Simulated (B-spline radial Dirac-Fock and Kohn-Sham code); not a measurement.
Neutral Ac, configuration [Rn] 5f2 6d1, which is not the ground configuration. Level of theory: Dirac–Fock ΔSCF energies in intermediate coupling of the two holes, Coulomb rates, valence shells as spectators; calculated with a B-spline radial atomic code.

What should this plot look like? The Auger multiplet of an N7 hole with both final holes in O45, lines labelled by the leading pair of holes and J, broadened by 0.30 eV full width. Kinetic energies count from the vacuum level; very weak lines are left out. Lines are named by their largest jj component, which in light atoms can differ from the customary names.

The strongest line is N7-O4O5 J=4 at 131.0 eV (34 % of the multiplet), followed by N7-O5O5 J=2 at 138.1 eV (16 %), N7-O5O5 J=4 at 139.9 eV (15 %), N7-O5O5 J=0 at 134.7 eV (8.5 %). The lines shown span 121.7 eV to 139.9 eV.

The computed plot:

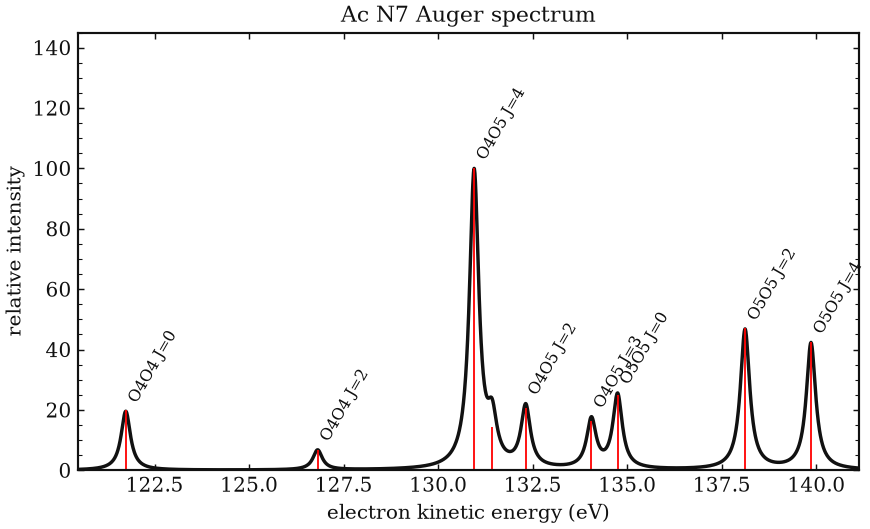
